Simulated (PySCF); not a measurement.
**C4H5FO3Si (SMILES O=C/C=C(/F)[SiH2]OC=O): density, localisation and related maps**

Input

```
{"job": {"kind": "uv", "xc": "wB97X-D", "basis": "def2-SVPD", "nstates": 8, "ntriplets": 3}, "charge": 0, "multiplicity": 1}
O      0.624329     0.814048    -1.291853
C      1.345114     1.134838    -0.368293
C      1.567638     0.280988     0.773655
C      0.848424    -0.848300     0.792418
F      1.007538    -1.714250     1.795664
Si    -0.431025    -1.326359    -0.550739
O     -1.764247    -0.341158    -0.650816
C     -2.030038     0.809792    -0.090085
O     -1.381758     1.358303     0.749698
H      1.869800     2.100855    -0.380799
H      2.259264     0.569768     1.548983
H      0.100977    -1.529207    -1.882358
H     -1.041657    -2.531268     0.022378
H     -2.975036     1.221477    -0.490020
```

Launched as:

```sh
OMP_NUM_THREADS=1 python probes_run.py task.json out
```

Geometry: GFN2-xTB.

Level of theory: PySCF, wB97X-D/def2-SVPD, SCF density, gas phase.

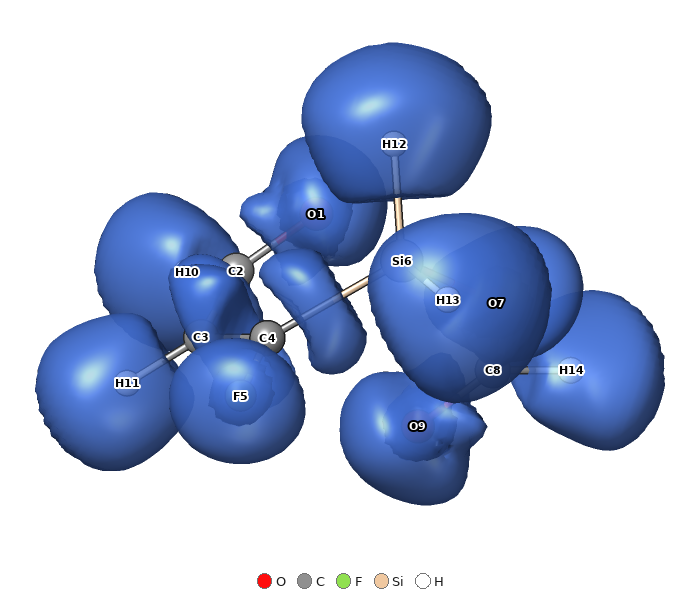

Figure 1. Isosurface of the ELF at 0.75 (blue), seen from one side. Only the valence region is drawn (cores and ρ < 0.01 e/Å³ removed).

Where are the electrons localised?

At this value the surface marks out two regions between bonded C–C atoms (shared pairs), one region between bonded C–Si atoms (shared pairs), five regions around hydrogen nuclei, one region on F in which the atom's valence shell and bonds are merged and three regions on O in which the atom's valence shell and bonds are merged.


C–O (1.19 Å): the ELF peaks at about 0.85 between the atoms (a short, multiple covalent bond). C–F (1.33 Å): the ELF peaks at about 0.85 between the atoms (a polar covalent bond).

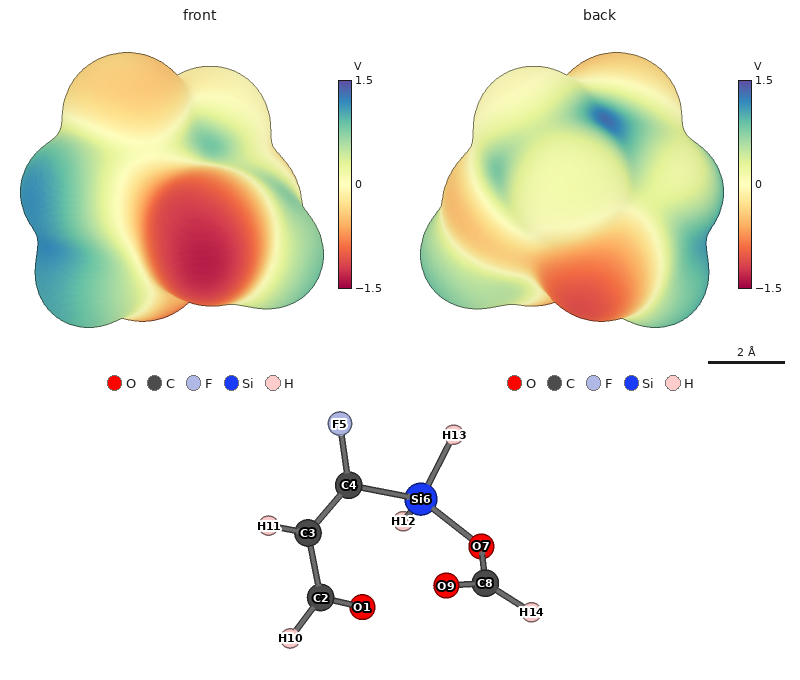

Figure 2. The molecular electrostatic potential painted on the density surface at 0.001 e/bohr³, seen from the front and from behind; the colour scale runs from red (negative) to blue (positive). The bare structure is drawn below in the same view.

Which sites attract a positive test charge, and which a negative one?

A positive charge is drawn to the negative regions and a negative charge to the positive ones. The most negative region (about −1.3 V, or −30 kcal/mol for a unit charge) lies over O9, the most positive (about +1.2 V, or +28 kcal/mol for a unit charge) over the C, H and Si atoms. O9 is a likely acceptor of a hydrogen bond.

Run time: the TDDFT wB97X-D/def2-SVPD run behind this (14 atoms in its input) took 2 min of wall time on one thread of Arm Neoverse N1, with a peak memory of 1 GiB. The host was shared, so the time is rough.
